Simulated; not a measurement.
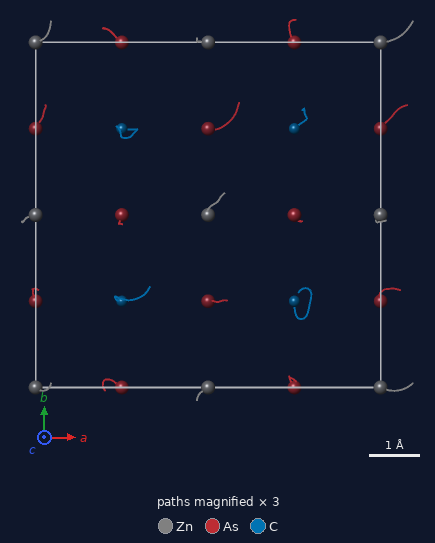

First-principles dynamics of a 16-atom cell of ZnAs₂C, 60 fs long. Lines trace each atom's path, in the colour of its element; spheres stand at the starting positions. The excursions are magnified 3 times. Seen along the c axis in the simulation cell.

Theory: DFT, PBE, plane waves, PAW. Run with plane-wave cutoff 420 eV; k-point mesh 2 × 2 × 2; Fermi-Dirac smearing 0.039 eV; Langevin thermostat and barostat (NPT); set temperature 450 K; time step 3 fs.

**What do the traces tell about the motion?**

Root-mean-square distances from the starting positions over the second half, with the common drift of all atoms taken out: As 0.12 Å, C 0.11 Å, Zn 0.11 Å. The run lasts only 60 fs, too short to tell vibration from diffusion. Over the second half the temperature averages 299 K (spread ±11 K). That is still far from the set 450 K: the thermostat hasn't settled it within this run. The potential energy still changes at the end, so equilibrium isn't shown. The potential energy in the second half lies on average 31.2 meV per atom above the first frame. The mean pressure there is 0.6 GPa. The volume ends +5.0 % from the start.

Limits of the set-up: the k-point mesh may be coarse for a cell with partly filled bands.

The run took 86 s on 4 threads of Arm Neoverse V2, with other jobs on the host, peak memory 1.2 GiB.
